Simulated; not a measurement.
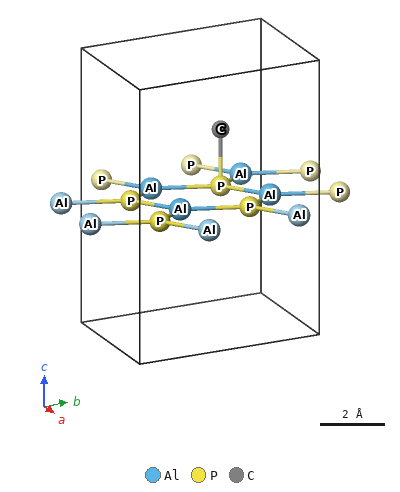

**Figure 1.** The starting structure (ball-and-stick view of the cell of the calculation, with the vacuum cut short, seen slightly off an axis; neighbours outside the cell are drawn fainter). An atom can appear more than once, as a periodic image.

Al₄P₄C: geometry relaxation (part 1 of 2)

- system: Al₄P₄C (slab, 9 atoms in the cell)
- method: DFT PBE+D3(BJ), scalar-relativistic, plane waves, PAW, PAW set soft_1, spin-polarised

The input holds or restrains some coordinates. Forces given for the steps count only the free coordinates. Figures and captions count atoms from 1; the log counts them from 0 in places.

Input:
```yaml
crystal:
  lattice:
    - [7.8526127485, -1.0e-10, 0.0]
    - [-3.9263063742, 6.8005621263, 0.0]
    - [0.0, 0.0, 15.5087552353]
  atoms:
    - { symbol: Al, position: [0.1666666667, 0.3333333333, 0.2584833647] }
    - { symbol: Al, position: [0.1666666667, 0.8333333333, 0.2584833647] }
    - { symbol: Al, position: [0.6666666667, 0.3333333333, 0.2584833647] }
    - { symbol: Al, position: [0.6666666667, 0.8333333333, 0.2584833647] }
    - { symbol: P, position: [0.3333333333, 0.1666666667, 0.2579188297] }
    - { symbol: P, position: [0.3333333333, 0.6666666667, 0.2579188297] }
    - { symbol: P, position: [0.8333333333, 0.1666666667, 0.2579188297] }
    - { symbol: P, position: [0.8333333333, 0.6666666667, 0.2579188297] }
    - { symbol: C, position: [0.3333333333, 0.6666666667, 0.3749670643], spin: 2.0 }
basis:
  ecutwfc: 420
kpoints:
  mp_grid: { grid: [6, 6, 1] }
hamiltonian:
  xc: pbe
  pseudopotentials: { kind: paw, paw: { folder: soft_1 } }
  dispersion: d3bj
scf:
  occupations: { method: gaussian, width: 0.05 }
output:
  forces: true
  eigenvalues: true
  populations: true
  write_density: true
  write_potential: true
  elf: true
  volumetric_format: npy
magnetization:
  spin_polarized: true
relax:
  adjacent_minimum: "off"
  f_tol: 0.025
  max_steps: 16
  constraints: [{ sites: [0, 1, 2, 3, 4, 5, 6, 7] }, { sites: [8], fix: xy }]
efield:
  axis: 3
  dipole_correction: true
  ramp_width: 0.04
```

Run as:
```bash
dft run input.yaml --threads 1 --pin off --max-ram 3072MiB --backend cpu --events-out ev --progress --plain --runs-dir out
```

What the program printed:
```
Engine: dft, x86_64-unknown-linux-gnu
Pseudopotentials: kind: paw
Pseudopotential: Al, paw, valence charge 3, recommended cutoff 420 eV (normal), [file]
Pseudopotential: P, paw, valence charge 5, recommended cutoff 420 eV (normal), [file]
Pseudopotential: C, paw, valence charge 4, recommended cutoff 420 eV (normal), [file]
Functional definition: PBE
  parameter kappa = 0.804
  parameter beta = 0.06672455060314922
  exchange = pbe_x(kappa = kappa, mu = beta*pi^2/3)
  correlation = pbe_c(beta = beta)
Crystal: 9 atoms, lattice volume = 828.201 Å³
Basis set: ecut = 420 eV, 16149 PW (Γ), exchange–correlation on 108×108×216 points (8 copies of the dense FFT grid, shifted against one another)
Bands: 28, of which v1, the nominal top of the filled ones, is band 18 counted from 1 (17 counted from 0)
Symmetry: 6 space group operations
k-points: 7 of 36 (time reversal used)
Non-local potential: Al, projectors of the file, l = 0: 2, l = 1: 2, l = 2: 1
Non-local potential: P, projectors of the file, l = 0: 2, l = 1: 2, l = 2: 1
Non-local potential: C, projectors of the file, l = 0: 2, l = 1: 2, l = 2: 1
PAW form: soft (Blöchl's): semilocal exchange-correlation on the pseudo side does not see the compensation charge
PAW one-centre angular grid: Al, 110 points (default); XC on 64 Gauss nodes
PAW one-centre angular grid: P, 110 points (default); XC on 64 Gauss nodes
PAW one-centre angular grid: C, 110 points (default); XC on 64 Gauss nodes
Initial density: superposition of atomic densities (neutral atoms: chi_scale 0, normalization atom)
Starting moments: Σ|m| = 2 μB on 1 of 9 sites
Initial wavefunctions: pseudopotential atomic-orbital guess
Functional: x = pbe(κ = 0.804, μ = 0.2195149727645171), c = pbe(β = 0.06672455060314922)
SCF iter   1: F=—  HF=-5423.091790 eV  |F-HF|=—  |Δ(HF+E_count)|=         —  Δρ=1.56e-2 (↑1.36e-2 ↓1.56e-2)  dr2=1.22e1  dr2_m=1.42e-1  M=2.000 μB ∫|m|=2.101 μB  β_m=0.30  ethr=3.10e-3  p=0.000 e·Å  D=4.43e-8 V/Å  ΔV_dip=-0.00 eV  dr2_dipole=3.25e-1  V_vac-E_F(+/−)=6.42/6.42 eV  ⟨swp⟩=11.4  Hψ=2874  notcnv=0
efield: sawtooth ramp at fractional position 0.7964 (placed from the atoms, in the widest stretch of the axis that holds none; the zero of the levels goes with the place), width 0.0400; the density the first Hamiltonian is built on has a dipole p = 0.000 e·Å; the dipole correction subtracts the counter field D = 4.43e-8 V/Å, which shifts the + side's vacuum level by -0.00 eV against the − side's; the planar-averaged density in the ramp window peaks in size at 4.6e-8 e/Å³
preconditioner: auto → Resta (q_TF=auto, 1.618 Å⁻¹)  ε∞=1.9  [insulator: Δε(μ)=1.354 eV  Ē_g=7.897 eV  σ=0.050 eV  W_gap=1.00  n_scr=54 (ndim 8)  ℏωp=7.5 eV  f_vac=0.620  D(μ)=0.00/eV (n_scr^D=0)  ε∞_Penn≈1.9  vacuum switching on, ρ_ref=4.5e-3 e/Å³]
spin=Collinear: Resta preconditioning applied to the charge; magnetization (m = ρ↑ − ρ↓) channel mixes plain (no charge-response kernel on spin).
SCF iter   2: F=—  HF=-5420.586875 eV  |F-HF|=—  |Δ(HF+E_count)|=    2.50e0  Δρ=8.63e-3 (↑8.16e-3 ↓8.63e-3)  dr2=2.61e0  dr2_m=1.06e-1  M=2.000 μB ∫|m|=2.087 μB  β_m=0.30  ethr=3.10e-3  p=-0.315 e·Å  D=-6.89e-2 V/Å  ΔV_dip=1.07 eV  dr2_dipole=6.93e-4  V_vac-E_F(+/−)=5.85/4.78 eV  ⟨swp⟩=3.5  Hψ=928  notcnv=0  defer=53  κ⁻¹=1.0e0(r=1)
SCF iter   3: F=—  HF=-5420.101296 eV  |F-HF|=—  |Δ(HF+E_count)|=   4.86e-1  Δρ=5.41e-3 (↑5.05e-3 ↓5.41e-3)  dr2=6.41e-1  dr2_m=6.72e-2  M=2.000 μB ∫|m|=2.090 μB  β_m=0.30  ethr=3.10e-3  p=-0.310 e·Å  D=-6.77e-2 V/Å  ΔV_dip=1.05 eV  dr2_dipole=8.82e-4  V_vac-E_F(+/−)=5.56/4.51 eV  ⟨swp⟩=2.4  Hψ=703  notcnv=0  defer=53  κ⁻¹=1.0e-1(r=2)
SCF iter   4: F=—  HF=-5420.033568 eV  |F-HF|=—  |Δ(HF+E_count)|=   6.77e-2  Δρ=3.15e-3 (↑3.15e-3 ↓2.97e-3)  dr2=9.13e-2  dr2_m=4.43e-2  M=2.000 μB ∫|m|=2.088 μB  β_m=0.30  ethr=1.78e-3  p=-0.344 e·Å  D=-7.52e-2 V/Å  ΔV_dip=1.17 eV  dr2_dipole=3.09e-4  V_vac-E_F(+/−)=5.34/4.18 eV  ⟨swp⟩=2.6  Hψ=719  notcnv=0  defer=55  κ⁻¹=4.0e-3(r=3)
SCF iter   5: F=—  HF=-5420.055496 eV  |F-HF|=—  |Δ(HF+E_count)|=   2.19e-2  Δρ=1.86e-3 (↑1.86e-3 ↓1.86e-3)  dr2=3.86e-3  dr2_m=2.55e-2  M=2.000 μB ∫|m|=2.091 μB  β_m=0.30  ethr=2.54e-4  p=-0.375 e·Å  D=-8.18e-2 V/Å  ΔV_dip=1.27 eV  dr2_dipole=4.77e-5  V_vac-E_F(+/−)=5.31/4.04 eV  ⟨swp⟩=3.1  Hψ=659  notcnv=0  defer=56  κ⁻¹=2.4e-4(r=4)
SCF iter   6: F=—  HF=-5420.073797 eV  |F-HF|=—  |Δ(HF+E_count)|=   1.83e-2  Δρ=1.54e-3 (↑1.54e-3 ↓1.39e-3)  dr2=1.09e-3  dr2_m=1.61e-2  M=2.000 μB ∫|m|=2.092 μB  β_m=0.30  ethr=1.07e-5  p=-0.382 e·Å  D=-8.36e-2 V/Å  ΔV_dip=1.30 eV  dr2_dipole=2.19e-5  V_vac-E_F(+/−)=5.29/4.00 eV  ⟨swp⟩=2.0  Hψ=652  notcnv=0  defer=56  κ⁻¹=3.4e-5(r=5)
SCF iter   7: F=—  HF=-5420.084442 eV  |F-HF|=—  |Δ(HF+E_count)|=   1.06e-2  Δρ=1.16e-3 (↑1.09e-3 ↓1.16e-3)  dr2=2.33e-4  dr2_m=9.54e-3  M=2.000 μB ∫|m|=2.093 μB  β_m=1.20  ethr=3.04e-6  p=-0.378 e·Å  D=-8.27e-2 V/Å  ΔV_dip=1.28 eV  dr2_dipole=2.21e-5  V_vac-E_F(+/−)=5.29/4.01 eV  ⟨swp⟩=2.5  Hψ=643  notcnv=0  defer=56
Mixer restart at iter 7: flushing history
spin-set hold released at iteration 7 (site moments contracting): the magnetisation degrees of freedom join the quasi-Newton model from the next iteration; the mixer history was flushed
SCF iter   8: F=—  HF=-5420.100379 eV  |F-HF|=—  |Δ(HF+E_count)|=   1.59e-2  Δρ=2.85e-4 (↑2.85e-4 ↓1.72e-4)  dr2=6.26e-4  dr2_m=3.21e-4  M=2.000 μB ∫|m|=2.101 μB  β_m=1.20  ethr=6.46e-7  p=-0.381 e·Å  D=-8.32e-2 V/Å  ΔV_dip=1.29 eV  dr2_dipole=1.78e-5  V_vac-E_F(+/−)=5.28/3.99 eV  ⟨swp⟩=4.0  Hψ=1058  notcnv=0  defer=56  κ⁻¹=1.0e0(r=1)
density mixer auto → broyden: gapped, with many states about μ (density of states about μ 0.26 of a free-electron gas's, 54 screened modes)
SCF iter   9: F=—  HF=-5420.100804 eV  |F-HF|=—  |Δ(HF+E_count)|=   4.25e-4  Δρ=8.90e-5 (↑4.97e-5 ↓8.90e-5)  dr2=1.18e-4  dr2_m=6.44e-6  M=2.000 μB ∫|m|=2.101 μB  β_m=1.20  ethr=6.46e-7  p=-0.378 e·Å  D=-8.27e-2 V/Å  ΔV_dip=1.28 eV  dr2_dipole=1.54e-6  V_vac-E_F(+/−)=5.28/4.00 eV  ⟨swp⟩=2.5  Hψ=727  notcnv=0  defer=56  κ⁻¹=8.5e-2(r=2)
SCF iter  10: F=—  HF=-5420.100904 eV  |F-HF|=—  |Δ(HF+E_count)|=   1.01e-4  Δρ=4.70e-5 (↑3.84e-5 ↓4.70e-5)  dr2=4.12e-5  dr2_m=3.54e-7  M=2.000 μB ∫|m|=2.101 μB  β_m=1.20  ethr=3.27e-7  p=-0.379 e·Å  D=-8.28e-2 V/Å  ΔV_dip=1.28 eV  dr2_dipole=3.33e-7  V_vac-E_F(+/−)=5.28/3.99 eV  ⟨swp⟩=2.0  Hψ=554  notcnv=0  defer=56  κ⁻¹=3.3e-3(r=3)
SCF iter  11: F=—  HF=-5420.100998 eV  |F-HF|=—  |Δ(HF+E_count)|=   9.32e-5  Δρ=1.84e-5 (↑1.84e-5 ↓1.66e-5)  dr2=7.22e-6  dr2_m=5.09e-8  M=2.000 μB ∫|m|=2.100 μB  β_m=1.20  ethr=4.34e-8  p=-0.380 e·Å  D=-8.29e-2 V/Å  ΔV_dip=1.29 eV  dr2_dipole=7.23e-8  V_vac-E_F(+/−)=5.28/3.99 eV  ⟨swp⟩=25.9  Hψ=4699  notcnv=0  κ⁻¹=2.8e-4(r=4)
SCF iter  12: F=-5420.101023 eV  HF=-5420.101021 eV  |F-HF|=1.87e-6  |Δ(HF+E_count)|=   2.34e-5  Δρ=5.59e-6 (↑5.32e-6 ↓5.59e-6)  dr2=9.96e-7  dr2_m=1.47e-8  M=2.000 μB ∫|m|=2.100 μB  ethr=2.00e-8  p=-0.379 e·Å  D=-8.29e-2 V/Å  ΔV_dip=1.29 eV  dr2_dipole=1.72e-8  V_vac-E_F(+/−)=5.28/3.99 eV  ⟨swp⟩=14.3  Hψ=3468  notcnv=0
SCF 1 converged in 12 iterations: F = -5420.101023 eV  dr2 = 9.96e-7
  greatest PAW one-centre occupation: 0.781 electrons in one spin orbital (limit 2), on the P atom at site 5 (counted from 0), in its partial waves of l = 0
relax step   1: F+E_penalty+E_count = -5420.10102274 eV  Δ(F+E_penalty+E_count) = +0.000e0 eV  max|allowed force component| = 3.636e-1 eV/Å  Δτ_max = 0.0000 Å  (12 SCF iters, dr2 threshold 1.56e-5 eV, accepted)
Initial density: handed on by an earlier stage of this run
Starting moments: Σ|m| = 2 μB on 1 of 9 sites; this step starts from the density that it was given
Initial wavefunctions: those handed on with the density
iter 1 solved again at ethr=4.29e-6 eV; its pass at ethr=3.10e-3 eV (dr2=1.54e-3 eV) is discarded
SCF iter   1: F=—  HF=-5420.103750 eV  |F-HF|=—  |Δ(HF+E_count)|=         —  Δρ=2.40e-4 (↑1.65e-4 ↓2.40e-4)  dr2=1.51e-3  dr2_m=1.10e-4  M=2.000 μB ∫|m|=2.100 μB  β_m=1.20  ethr=4.29e-6  p=-0.379 e·Å  D=-8.29e-2 V/Å  ΔV_dip=1.29 eV  dr2_dipole=5.17e-5  V_vac-E_F(+/−)=5.26/3.98 eV  ⟨swp⟩=2.0  Hψ=1137  notcnv=0  defer=27
efield: sawtooth ramp at fractional position 0.7964 (handed on by an earlier solve), width 0.0400; the density the first Hamiltonian is built on has a dipole p = -0.379 e·Å; the dipole correction subtracts the counter field D = -8.29e-2 V/Å, which shifts the + side's vacuum level by +1.29 eV against the − side's; the planar-averaged density in the ramp window peaks in size at 6.7e-7 e/Å³
preconditioner: auto → Resta (q_TF=auto, 1.618 Å⁻¹)  ε∞=2.0  [insulator: Δε(μ)=0.871 eV  Ē_g=7.582 eV  σ=0.050 eV  W_gap=1.00  n_scr=54 (ndim 8)  ℏωp=7.6 eV  f_vac=0.649  D(μ)=0.00/eV (n_scr^D=0)  ε∞_Penn≈2.0  vacuum switching on, ρ_ref=4.2e-3 e/Å³]
spin=Collinear: Resta preconditioning applied to the charge; magnetization (m = ρ↑ − ρ↓) channel mixes plain (no charge-response kernel on spin).
SCF iter   2: F=—  HF=-5420.103700 eV  |F-HF|=—  |Δ(HF+E_count)|=   4.91e-5  Δρ=8.86e-5 (↑8.86e-5 ↓7.47e-5)  dr2=1.29e-4  dr2_m=2.22e-5  M=2.000 μB ∫|m|=2.101 μB  β_m=1.20  ethr=4.21e-6  p=-0.376 e·Å  D=-8.21e-2 V/Å  ΔV_dip=1.27 eV  dr2_dipole=1.89e-5  V_vac-E_F(+/−)=5.27/4.00 eV  ⟨swp⟩=2.0  Hψ=553  notcnv=0  defer=27  κ⁻¹=1.0e0(r=1)
density mixer auto → broyden: gapped, with many states about μ (density of states about μ 0.26 of a free-electron gas's, 54 screened modes)
SCF iter   3: F=—  HF=-5420.103705 eV  |F-HF|=—  |Δ(HF+E_count)|=   4.81e-6  Δρ=4.61e-5 (↑4.61e-5 ↓4.52e-5)  dr2=4.25e-5  dr2_m=6.39e-7  M=2.000 μB ∫|m|=2.100 μB  β_m=1.20  ethr=3.58e-7  p=-0.378 e·Å  D=-8.25e-2 V/Å  ΔV_dip=1.28 eV  dr2_dipole=2.73e-6  V_vac-E_F(+/−)=5.27/3.99 eV  ⟨swp⟩=2.1  Hψ=508  notcnv=0  defer=27  κ⁻¹=1.6e-2(r=2)
SCF iter   4: F=-5420.103696 eV  HF=-5420.103698 eV  |F-HF|=1.34e-6  |Δ(HF+E_count)|=   7.66e-6  Δρ=2.22e-5 (↑2.22e-5 ↓2.21e-5)  dr2=8.03e-6  dr2_m=1.42e-7  M=2.000 μB ∫|m|=2.100 μB  ethr=2.30e-8  p=-0.379 e·Å  D=-8.28e-2 V/Å  ΔV_dip=1.28 eV  dr2_dipole=4.58e-8  V_vac-E_F(+/−)=5.27/3.99 eV  ⟨swp⟩=18.0  Hψ=4005  notcnv=0
SCF 2 converged in 4 iterations: F = -5420.103696 eV  dr2 = 8.03e-6
relax step   2: F+E_penalty+E_count = -5420.10369623 eV  Δ(F+E_penalty+E_count) = -2.673e-3 eV  max|allowed force component| = 2.527e-1 eV/Å  Δτ_max = 0.0087 Å  (4 SCF iters, dr2 threshold 8.26e-6 eV, accepted)
SCF iter   1: F=—  HF=-5420.106389 eV  |F-HF|=—  |Δ(HF+E_count)|=         —  Δρ=5.55e-4 (↑3.93e-4 ↓5.55e-4)  dr2=8.21e-3  dr2_m=5.77e-4  M=2.000 μB ∫|m|=2.100 μB  β_m=1.20  ethr=2.26e-4  p=-0.379 e·Å  D=-8.28e-2 V/Å  ΔV_dip=1.28 eV  dr2_dipole=2.96e-4  V_vac-E_F(+/−)=5.24/3.96 eV  ⟨swp⟩=2.1  Hψ=757  notcnv=0  defer=51
efield: sawtooth ramp at fractional position 0.7964 (handed on by an earlier solve), width 0.0400; the density the first Hamiltonian is built on has a dipole p = -0.379 e·Å; the dipole correction subtracts the counter field D = -8.28e-2 V/Å, which shifts the + side's vacuum level by +1.28 eV against the − side's; the planar-averaged density in the ramp window peaks in size at 6.8e-7 e/Å³
preconditioner: auto → Resta (q_TF=auto, 1.618 Å⁻¹)  ε∞=2.0  [insulator: Δε(μ)=0.869 eV  Ē_g=7.576 eV  σ=0.050 eV  W_gap=1.00  n_scr=54 (ndim 8)  ℏωp=7.6 eV  f_vac=0.649  D(μ)=0.00/eV (n_scr^D=0)  ε∞_Penn≈2.0  vacuum switching on, ρ_ref=4.2e-3 e/Å³]
spin=Collinear: Resta preconditioning applied to the charge; magnetization (m = ρ↑ − ρ↓) channel mixes plain (no charge-response kernel on spin).
SCF iter   2: F=—  HF=-5420.106170 eV  |F-HF|=—  |Δ(HF+E_count)|=   2.19e-4  Δρ=2.13e-4 (↑2.13e-4 ↓1.85e-4)  dr2=7.50e-4  dr2_m=1.25e-4  M=2.000 μB ∫|m|=2.101 μB  β_m=1.20  ethr=2.28e-5  p=-0.370 e·Å  D=-8.09e-2 V/Å  ΔV_dip=1.25 eV  dr2_dipole=1.02e-4  V_vac-E_F(+/−)=5.26/4.00 eV  ⟨swp⟩=2.0  Hψ=744  notcnv=0  defer=51  κ⁻¹=1.0e0(r=1)
density mixer auto → broyden: gapped, with many states about μ (density of states about μ 0.25 of a free-electron gas's, 54 screened modes)
SCF iter   3: F=—  HF=-5420.106272 eV  |F-HF|=—  |Δ(HF+E_count)|=   1.02e-4  Δρ=1.16e-4 (↑1.16e-4 ↓1.13e-4)  dr2=2.66e-4  dr2_m=3.70e-6  M=2.000 μB ∫|m|=2.101 μB  β_m=1.20  ethr=2.08e-6  p=-0.375 e·Å  D=-8.18e-2 V/Å  ΔV_dip=1.27 eV  dr2_dipole=1.62e-5  V_vac-E_F(+/−)=5.26/3.99 eV  ⟨swp⟩=2.5  Hψ=594  notcnv=0  defer=51  κ⁻¹=1.6e-2(r=2)
SCF iter   4: F=—  HF=-5420.106226 eV  |F-HF|=—  |Δ(HF+E_count)|=   4.69e-5  Δρ=5.62e-5 (↑5.62e-5 ↓5.59e-5)  dr2=5.17e-5  dr2_m=8.79e-7  M=2.000 μB ∫|m|=2.100 μB  β_m=1.20  ethr=7.40e-7  p=-0.378 e·Å  D=-8.26e-2 V/Å  ΔV_dip=1.28 eV  dr2_dipole=4.76e-7  V_vac-E_F(+/−)=5.27/3.99 eV  ⟨swp⟩=2.3  Hψ=480  notcnv=0  defer=51  κ⁻¹=2.4e-3(r=3)
SCF iter   5: F=—  HF=-5420.106227 eV  |F-HF|=—  |Δ(HF+E_count)|=   1.25e-6  Δρ=1.71e-5 (↑1.60e-5 ↓1.71e-5)  dr2=5.38e-6  dr2_m=5.08e-8  M=2.000 μB ∫|m|=2.100 μB  β_m=1.20  ethr=1.44e-7  p=-0.378 e·Å  D=-8.26e-2 V/Å  ΔV_dip=1.28 eV  dr2_dipole=1.32e-10  V_vac-E_F(+/−)=5.27/3.99 eV  ⟨swp⟩=2.0  Hψ=578  notcnv=0  defer=51  κ⁻¹=5.3e-4(r=4)
SCF iter   6: F=-5420.106227 eV  HF=-5420.106227 eV  |F-HF|=9.91e-10  |Δ(HF+E_count)|=   5.38e-7  Δρ=7.01e-6 (↑7.01e-6 ↓6.66e-6)  dr2=8.12e-7  dr2_m=1.02e-8  M=2.000 μB ∫|m|=2.100 μB  ethr=1.11e-8  p=-0.378 e·Å  D=-8.26e-2 V/Å  ΔV_dip=1.28 eV  dr2_dipole=6.28e-9  V_vac-E_F(+/−)=5.27/3.99 eV  ⟨swp⟩=20.2  Hψ=3863  notcnv=0
SCF 3 converged in 6 iterations: F = -5420.106227 eV  dr2 = 8.12e-7
  greatest PAW one-centre occupation: 0.780 electrons in one spin orbital (limit 2), on the P atom at site 5 (counted from 0), in its partial waves of l = 0
relax step   3: F+E_penalty+E_count = -5420.10622729 eV  Δ(F+E_penalty+E_count) = -2.531e-3 eV  max|allowed force component| = 3.885e-3 eV/Å  Δτ_max = 0.0202 Å  (6 SCF iters, dr2 threshold 3.99e-6 eV, accepted)
iter 1 solved again at ethr=2.25e-9 eV; its pass at ethr=3.10e-3 eV (dr2=8.11e-7 eV) is discarded
SCF iter   1: F=—  HF=-5420.106227 eV  |F-HF|=—  |Δ(HF+E_count)|=         —  Δρ=7.01e-6 (↑7.01e-6 ↓6.66e-6)  dr2=8.12e-7  dr2_m=1.02e-8  M=2.000 μB ∫|m|=2.100 μB  β_m=1.20  ethr=2.25e-9  p=-0.378 e·Å  D=-8.26e-2 V/Å  ΔV_dip=1.28 eV  dr2_dipole=6.27e-9  V_vac-E_F(+/−)=5.27/3.99 eV  ⟨swp⟩=1.0  Hψ=1120  notcnv=0
efield: sawtooth ramp at fractional position 0.7964 (handed on by an earlier solve), width 0.0400; the density the first Hamiltonian is built on has a dipole p = -0.378 e·Å; the dipole correction subtracts the counter field D = -8.26e-2 V/Å, which shifts the + side's vacuum level by +1.28 eV against the − side's; the planar-averaged density in the ramp window peaks in size at 6.8e-7 e/Å³
preconditioner: auto → Resta (q_TF=auto, 1.618 Å⁻¹)  ε∞=2.0  [insulator: Δε(μ)=0.901 eV  Ē_g=7.578 eV  σ=0.050 eV  W_gap=1.00  n_scr=54 (ndim 8)  ℏωp=7.6 eV  f_vac=0.649  D(μ)=0.00/eV (n_scr^D=0)  ε∞_Penn≈2.0  vacuum switching on, ρ_ref=4.2e-3 e/Å³]
spin=Collinear: Resta preconditioning applied to the charge; magnetization (m = ρ↑ − ρ↓) channel mixes plain (no charge-response kernel on spin).
SCF iter   2: F=—  HF=-5420.106227 eV  |F-HF|=—  |Δ(HF+E_count)|=   3.52e-8  Δρ=4.73e-6 (↑4.59e-6 ↓4.73e-6)  dr2=3.62e-7  dr2_m=2.33e-10  M=2.000 μB ∫|m|=2.100 μB  β_m=1.20  ethr=2.25e-9  p=-0.378 e·Å  D=-8.25e-2 V/Å  ΔV_dip=1.28 eV  dr2_dipole=2.74e-9  V_vac-E_F(+/−)=5.27/3.99 eV  ⟨swp⟩=1.0  Hψ=334  notcnv=0  κ⁻¹=1.0e0(r=1)
density mixer auto → broyden: gapped, with many states about μ (density of states about μ 0.25 of a free-electron gas's, 54 screened modes)
SCF iter   3: F=-5420.106227 eV  HF=-5420.106227 eV  |F-HF|=8.21e-9  |Δ(HF+E_count)|=   8.82e-8  Δρ=1.29e-6 (↑1.29e-6 ↓1.20e-6)  dr2=3.05e-8  dr2_m=6.24e-10  M=2.000 μB ∫|m|=2.100 μB  ethr=2.78e-10  p=-0.378 e·Å  D=-8.25e-2 V/Å  ΔV_dip=1.28 eV  dr2_dipole=2.53e-10  V_vac-E_F(+/−)=5.26/3.99 eV  ⟨swp⟩=9.5  Hψ=2819  notcnv=0
SCF 4 converged in 3 iterations: F = -5420.106227 eV  dr2 = 3.05e-8
relax step   4: F+E_penalty+E_count = -5420.10622742 eV  Δ(F+E_penalty+E_count) = -1.324e-7 eV  max|allowed force component| = 4.790e-3 eV/Å  Δτ_max = 0.0000 Å  (3 SCF iters, accepted)
```

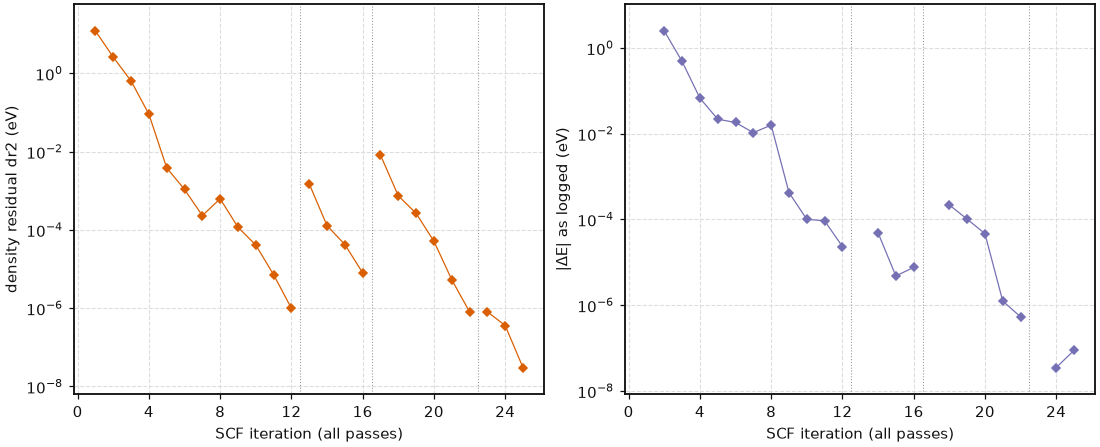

**Figure 2.** Convergence of the self-consistent field: density residual dr2 and size of the energy change against the SCF iteration. The dotted lines part the SCF passes of the relaxation: geometry steps, rejected trials and re-solves on a re-selected basis. The passes take 12, 4, 6 and 3 iterations.

A run of the PBE+D3(BJ) relaxation behind this (9 atoms in its input) took 2 min (wall time) on one thread of Intel Xeon Platinum 8259CL (Skylake/Cascade Lake), with a peak memory of 1 GiB. The host was shared, and the program was a development build.
